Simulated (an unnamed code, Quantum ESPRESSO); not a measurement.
# From contact to tunnelling: vacuum gaps between two Al(111) faces, part 4 of 5

Wanted: T at the Fermi level along a series, and its decay constant, for vacuum gaps between two Al(111) faces.

Quantum ESPRESSO 7.5; plane-wave DFT, PBEsol, GBRV ultrasoft pseudopotentials; cross-check by the unnamed code with PAW datasets.

So far. Step 6 (Transmission with pwcond.x, 5 Å): T goes from 0.363 to 0.0828, a factor of 4.4. Step 7 (The same in the unnamed code, 5 Å): the unnamed code finds T = 0.0760 against pwcond's 0.0828.

## Step 8: Ground state, 6 Å

Level of this step: plane-wave DFT, PBEsol, GBRV ultrasoft pseudopotentials (Quantum ESPRESSO 7.5).

j2.scf.in

```
&control
  prefix = 'j2.scf'
  outdir = './out'
  pseudo_dir = './pseudo'
  calculation = 'scf'
  tprnfor = .true.
/
&system
  ibrav = 0
  nat = 18
  ntyp = 1
  ecutwfc = 40
  ecutrho = 200
  occupations = 'smearing'
  smearing = 'mv'
  degauss = 0.01
/
&electrons
  conv_thr = 1e-07
  mixing_beta = 0.25
  electron_maxstep = 120
  mixing_mode = 'local-TF'
/
ATOMIC_SPECIES
  Al  26.9815  al_pbesol_v1.uspp.F.UPF
CELL_PARAMETERS angstrom
  2.85671139599365 0.00000000000000 0.00000000000000
  1.42835569799683 2.47398464021101 0.00000000000000
  0.00000000000000 0.00000000000000 45.65241648794350
ATOMIC_POSITIONS crystal
  Al  0.000000000000 0.000000000000 0.000000000000
  Al  0.333333333000 0.333333333000 0.051092478054
  Al  0.666666667000 0.666666667000 0.102184956108
  Al  0.000000000000 0.000000000000 0.153277434162
  Al  0.333333333000 0.333333333000 0.204369912216
  Al  0.666666667000 0.666666667000 0.255462390270
  Al  0.000000000000 0.000000000000 0.306554868324
  Al  0.333333333000 0.333333333000 0.357647346379
  Al  0.666666667000 0.666666667000 0.408739824433
  Al  0.000000000000 0.000000000000 0.540167697513
  Al  0.333333333000 0.333333333000 0.591260175567
  Al  0.666666667000 0.666666667000 0.642352653621
  Al  0.000000000000 0.000000000000 0.693445131676
  Al  0.333333333000 0.333333333000 0.744537609730
  Al  0.666666667000 0.666666667000 0.795630087784
  Al  0.000000000000 0.000000000000 0.846722565838
  Al  0.333333333000 0.333333333000 0.897815043892
  Al  0.666666667000 0.666666667000 0.948907521946
K_POINTS automatic
  10 10 1 0 0 0
```

Started as:

```console
$ OMP_NUM_THREADS=1 mpirun -n 4 pw.x -nk 4 -in j2.scf.in > j2.scf.out
```

Numbers of over 12 decimals in the logs are rounded to 6 here.

Output:

```text
[banner, memory and clock lines left out]
Program PWSCF v.7.5 starts
[...]
Message from routine setup:
[...]
number of electrons       =        54.00
     number of Kohn-Sham states=           32
     kinetic-energy cutoff     =      40.0000  Ry
     charge density cutoff     =     200.0000  Ry
[...]
number of k points=    14  Marzari-Vanderbilt smearing, width (Ry)=  0.0100
[...]
Dense  grid:   103565 G-vectors     FFT dimensions: (  25,  25, 400)
[...]
Starting wfcs are   72 randomized atomic wfcs
[...]
estimated scf accuracy    <       1.69035602 Ry
[...]
negative rho (up, down):  7.848E-03 0.000E+00
[...]
estimated scf accuracy    <       1.33418727 Ry
[...]
negative rho (up, down):  8.707E-07 0.000E+00
[...]
estimated scf accuracy    <       0.06251504 Ry
[...]
estimated scf accuracy    <       0.32107782 Ry
[...]
estimated scf accuracy    <       0.09574676 Ry
[...]
negative rho (up, down):  2.978E-05 0.000E+00
[...]
estimated scf accuracy    <       0.05081906 Ry
[...]
negative rho (up, down):  3.302E-05 0.000E+00
[...]
estimated scf accuracy    <       0.00745986 Ry
[...]
negative rho (up, down):  3.498E-05 0.000E+00
[...]
estimated scf accuracy    <       0.09438873 Ry
[...]
negative rho (up, down):  6.806E-06 0.000E+00
[...]
estimated scf accuracy    <       0.10300756 Ry
[...]
estimated scf accuracy    <       0.06821342 Ry
[...]
estimated scf accuracy    <       0.01665700 Ry
[...]
estimated scf accuracy    <       0.01433289 Ry
[...]
estimated scf accuracy    <       0.00000126 Ry
[...]
estimated scf accuracy    <       0.00000026 Ry
[...]
estimated scf accuracy    <       0.00000014 Ry
[...]
estimated scf accuracy    <       0.00000021 Ry
[...]
estimated scf accuracy    <       0.00000031 Ry
[...]
estimated scf accuracy    <       0.00000015 Ry
[...]
estimated scf accuracy    <       0.00000167 Ry
[...]
estimated scf accuracy    <       0.00000162 Ry
[...]
estimated scf accuracy    <       0.00000032 Ry
[...]
the Fermi energy is     7.0921 ev
!    total energy              =    -119.86469894 Ry
     estimated scf accuracy    <       0.00000004 Ry
     smearing contrib. (-TS)   =      -0.00080313 Ry
     internal energy E=F+TS    =    -119.86389581 Ry
[...]
one-electron contribution =     -82.27396912 Ry
     hartree contribution      =      66.29287180 Ry
     xc contribution           =     -76.36567435 Ry
     ewald contribution        =     -27.51712414 Ry
     convergence has been achieved in  62 iterations
[...]
Total force =     0.004931     Total SCF correction =     0.000389
[...]
```

Read from the output:

```
free energy  : -1630.8423 eV
Fermi energy : 7.092 eV
```

## Step 9: The open system, 6 Å

j2.cond.in

```
&inputcond
  outdir = './out'
  prefixt = 'j2.scf'
  tran_file = 'j2.cond.dat'
  bdl = 2.4494897419
  bds = 15.9807590483
  ikind = 1
  ewind = 4.0
  epsproj = 1e-05
  nz1 = 7
  energy0 = 0.4
  denergy = -0.4
/
10
  0.00000000 0.00000000 0.01562500
  0.00000000 0.12500000 0.09375000
  0.00000000 0.25000000 0.09375000
  0.00000000 0.37500000 0.09375000
  0.00000000 0.50000000 0.04687500
  0.12500000 0.25000000 0.09375000
  0.12500000 0.37500000 0.18750000
  0.12500000 0.50000000 0.18750000
  0.25000000 0.50000000 0.09375000
  0.25000000 0.62500000 0.09375000
3
```

Started as:

```console
$ OMP_NUM_THREADS=1 mpirun -n 4 pwcond.x -in j2.cond.in > j2.cond.out
```

Output:

```text
[banner, memory and clock lines left out]
Program PWCOND v.7.5 starts
[citation notice left out]

[...]
./out/j2.scf.save/

     IMPORTANT: XC functional enforced from input :
     Exchange-correlation= PBESOL
                           (   1   4  10   8   0   0   0)
     Any further DFT definition will be discarded
     Please, verify this is what you really want

     Reading collected, re-writing distributed wavefunctions

===== INPUT FILE containing all the regions =====

     GEOMETRY:

     lattice parameter (alat)  =       5.3984  a.u.
[...]
---  E-Ef =   -0.4000000  k =    0.2500000   0.6250000
---  ie =          3  ik =         10
 Nchannels of the left tip =            1
 Right moving states:
   k1(2pi/a)   k2(2pi/a)   E-Ef (eV)
   0.0928431   0.0000024  -0.4000000
 Left moving states:
   k1(2pi/a)   k2(2pi/a)   E-Ef (eV)
  -0.0928430   0.0000024  -0.4000000

 to transmit
 Band j to band i transmissions and reflections:
    j         i     |T_ij|^2    |R_ij|^2

    1 -->     1     0.00033     0.99967
   Total T_j, R_j =    0.00033  0.99967

E-Ef(ev), T(x2 spins) =   -0.4000000   0.0006694
   T_tot     0.40000      0.43612E-01
   T_tot     0.00000      0.69123E-01
   T_tot    -0.40000      0.17785E-01

[...]
```

The run finished, but its numbers are not taken as the system's. The fault: a transmission that the second code doesn't bear out within a factor of two.

## Step 10: The same in the unnamed code, 6 Å

Level of this step: plane-wave DFT, PBEsol, unnamed-code PAW (unnamed code).

input.yaml

```yaml
crystal:
  lattice:
    - [2.856711396, 0.0, 0.0]
    - [1.428355698, 2.4739846402, 0.0]
    - [0.0, 0.0, 45.6524164879]
  atoms:
    - { symbol: Al, position: [0.0, 0.0, 0.0] }
    - { symbol: Al, position: [0.333333333, 0.333333333, 0.0510924781] }
    - { symbol: Al, position: [0.666666667, 0.666666667, 0.1021849561] }
    - { symbol: Al, position: [0.0, 0.0, 0.1532774342] }
    - { symbol: Al, position: [0.333333333, 0.333333333, 0.2043699122] }
    - { symbol: Al, position: [0.666666667, 0.666666667, 0.2554623903] }
    - { symbol: Al, position: [0.0, 0.0, 0.3065548683] }
    - { symbol: Al, position: [0.333333333, 0.333333333, 0.3576473464] }
    - { symbol: Al, position: [0.666666667, 0.666666667, 0.4087398244] }
    - { symbol: Al, position: [0.0, 0.0, 0.5401676975] }
    - { symbol: Al, position: [0.333333333, 0.333333333, 0.5912601756] }
    - { symbol: Al, position: [0.666666667, 0.666666667, 0.6423526536] }
    - { symbol: Al, position: [0.0, 0.0, 0.6934451317] }
    - { symbol: Al, position: [0.333333333, 0.333333333, 0.7445376097] }
    - { symbol: Al, position: [0.666666667, 0.666666667, 0.7956300878] }
    - { symbol: Al, position: [0.0, 0.0, 0.8467225658] }
    - { symbol: Al, position: [0.333333333, 0.333333333, 0.8978150439] }
    - { symbol: Al, position: [0.666666667, 0.666666667, 0.9489075219] }
kpoints:
  mp_grid: { grid: [10, 10, 1] }
hamiltonian:
  xc: pbesol
scf:
  occupations: { method: fermi_dirac, width: 0.1 }
  convergence: { dr2_threshold: 1.0e-08 }
output:
  transmission: { leads: [[0, 3]], e_range: [-0.4, 0.4], de: 0.4, kmesh: [8, 8] }
  write_potential: true
  write_density: true
  volumetric_format: npy
  elf: true
```

Started as:

```console
$ dft run input.yaml --threads 4 --pin off --max-ram 8192MiB --backend cpu --events-out ev --progress --plain --runs-dir out
```

Output:

```text
[...]
Crystal: 18 atoms, lattice volume = 322.647 Å³
Basis set: ecut = 420 eV, 6345 PW (Γ)
Bands: 45, of which v1, the nominal top of the filled ones, is band 27 counted from 1 (26 counted from 0)
Symmetry: 12 space group operations
[...]
k-points: 14 of 100
[...]
k-point 13: bands = [... 23 lower, 5.1834, 5.2260, 5.3641, 5.3747, 5.5296, 5.5869, 5.5885, 5.7386, ... 14 higher]
--- Transmission ---
  basis      : 61 plane waves across, 57 finite elements along
  points     : 10, standing for a mesh of 8 x 8
[...]
channels       : 1.140625e0 a spin
[...]
junction   : crystal 0 to crystal 0, -0.47 to 38.19 Å
    transmission   : 1.179161e-2 a spin
[...]
[key lines of the parts left out:]
SCF converged after 7 iterations
Free energy (F): -9441.050742 eV
Fermi energy:    7.025649 eV
```

Elapsed: 9.7 s, on 4 threads; peak memory 0.77 GiB; 35 s of CPU time.

Read from the output:

```
free energy                                  : -9441.0507 eV
energy at zero smearing                      : -9440.9168 eV
smearing term TS                             : 0.2679 eV
Fermi energy                                 : 7.026 eV
transmission at the Fermi level, one spin    : 0.01179
step of the lead's Hamiltonian over a period : 12.5 meV
```

Per spin; mean over the k mesh across the current. Table of transmission, zone mean by energy, zero at the Fermi level:

| energy (eV) | transmission, zone mean |
| --- | --- |
| -0.400 | 0.00827 |
| 0.000 | 0.0118 |
| 0.400 | 0.0212 |

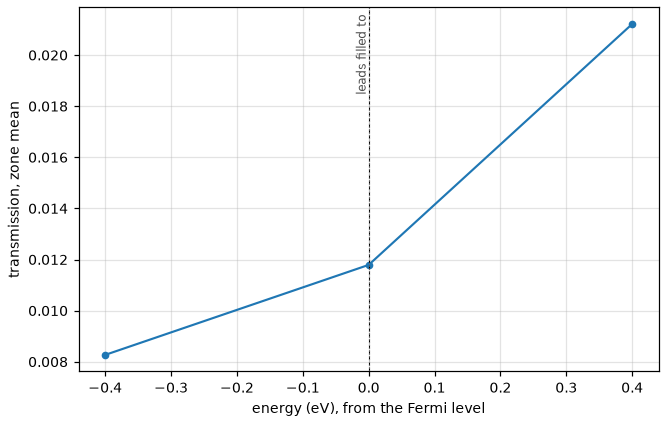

Transmission, zone mean against energy.

## Step 11: Self-consistent run, 7 Å

Level of this step: plane-wave DFT, PBEsol, GBRV ultrasoft pseudopotentials (Quantum ESPRESSO 7.5).

j3.scf.in

```
&control
  prefix = 'j3.scf'
  outdir = './out'
  pseudo_dir = './pseudo'
  calculation = 'scf'
  tprnfor = .true.
/
&system
  ibrav = 0
  nat = 18
  ntyp = 1
  ecutwfc = 40
  ecutrho = 200
  occupations = 'smearing'
  smearing = 'mv'
  degauss = 0.01
/
&electrons
  conv_thr = 1e-07
  mixing_beta = 0.25
  electron_maxstep = 120
  mixing_mode = 'local-TF'
/
ATOMIC_SPECIES
  Al  26.9815  al_pbesol_v1.uspp.F.UPF
CELL_PARAMETERS angstrom
  2.85671139599365 0.00000000000000 0.00000000000000
  1.42835569799683 2.47398464021101 0.00000000000000
  0.00000000000000 0.00000000000000 46.65241648794350
ATOMIC_POSITIONS crystal
  Al  0.000000000000 0.000000000000 0.000000000000
  Al  0.333333333000 0.333333333000 0.049997304815
  Al  0.666666667000 0.666666667000 0.099994609631
  Al  0.000000000000 0.000000000000 0.149991914446
  Al  0.333333333000 0.333333333000 0.199989219262
  Al  0.666666667000 0.666666667000 0.249986524077
  Al  0.000000000000 0.000000000000 0.299983828893
  Al  0.333333333000 0.333333333000 0.349981133708
  Al  0.666666667000 0.666666667000 0.399978438524
  Al  0.000000000000 0.000000000000 0.550024256661
  Al  0.333333333000 0.333333333000 0.600021561476
  Al  0.666666667000 0.666666667000 0.650018866292
  Al  0.000000000000 0.000000000000 0.700016171107
  Al  0.333333333000 0.333333333000 0.750013475923
  Al  0.666666667000 0.666666667000 0.800010780738
  Al  0.000000000000 0.000000000000 0.850008085554
  Al  0.333333333000 0.333333333000 0.900005390369
  Al  0.666666667000 0.666666667000 0.950002695185
K_POINTS automatic
  10 10 1 0 0 0
```

Started as:

```console
$ OMP_NUM_THREADS=1 mpirun -n 4 pw.x -nk 4 -in j3.scf.in > j3.scf.out
```

Output:

```text
[banner, memory and clock lines left out]
Program PWSCF v.7.5 starts
[...]
Message from routine setup:
[...]
number of electrons       =        54.00
     number of Kohn-Sham states=           32
     kinetic-energy cutoff     =      40.0000  Ry
     charge density cutoff     =     200.0000  Ry
[...]
number of k points=    14  Marzari-Vanderbilt smearing, width (Ry)=  0.0100
[...]
Dense  grid:   105865 G-vectors     FFT dimensions: (  25,  25, 400)
[...]
Starting wfcs are   72 randomized atomic wfcs
[...]
estimated scf accuracy    <       1.68005659 Ry
[...]
negative rho (up, down):  8.511E-03 0.000E+00
[...]
estimated scf accuracy    <       1.33375976 Ry
[...]
negative rho (up, down):  6.396E-05 0.000E+00
[...]
estimated scf accuracy    <       0.05370993 Ry
[...]
estimated scf accuracy    <       0.30903685 Ry
[...]
estimated scf accuracy    <       0.07348515 Ry
[...]
negative rho (up, down):  9.130E-05 0.000E+00
[...]
estimated scf accuracy    <       0.03576004 Ry
[...]
negative rho (up, down):  7.534E-05 0.000E+00
[...]
estimated scf accuracy    <       0.07237116 Ry
[...]
estimated scf accuracy    <       0.05862011 Ry
[...]
estimated scf accuracy    <       0.03788114 Ry
[...]
estimated scf accuracy    <       0.00701101 Ry
[...]
estimated scf accuracy    <       0.00309575 Ry
[...]
estimated scf accuracy    <       0.00263772 Ry
[...]
estimated scf accuracy    <       0.00000035 Ry
[...]
estimated scf accuracy    <       0.00000050 Ry
[...]
estimated scf accuracy    <       0.00000027 Ry
[...]
estimated scf accuracy    <       0.00000018 Ry
[...]
estimated scf accuracy    <       0.00000018 Ry
[...]
estimated scf accuracy    <       0.00000029 Ry
[...]
estimated scf accuracy    <       0.00000083 Ry
[...]
estimated scf accuracy    <       0.00000074 Ry
[...]
estimated scf accuracy    <       0.00000016 Ry
[...]
the Fermi energy is     6.8554 ev
!    total energy              =    -119.86456793 Ry
     estimated scf accuracy    <       0.00000003 Ry
     smearing contrib. (-TS)   =      -0.00078712 Ry
     internal energy E=F+TS    =    -119.86378081 Ry
[...]
one-electron contribution =    -161.30977931 Ry
     hartree contribution      =     105.33978361 Ry
     xc contribution           =     -76.36617406 Ry
     ewald contribution        =      12.47238895 Ry
     convergence has been achieved in  57 iterations
[...]
Total force =     0.004659     Total SCF correction =     0.000279
[...]
```

This step gave:

```
free energy  : -1630.8405 eV
Fermi energy : 6.855 eV
```

(Part 4 of 5 ends here.)

[Logs are printed without paths, hosts, clocks, repeated set-up lines and the standing remarks that a program may print on its own settings, such as how far it seeks lower states.]

[Hosts, paths, dates, database ids (printed as entryN), source tags and the programs' standing remarks are cut or masked in the printed files.]

[Maps of the electrostatic potential energy from the unnamed code leave out the sawtooth potential of an applied field or a dipole correction, so their vacuum need not be flat; planar profiles and work functions include it.]
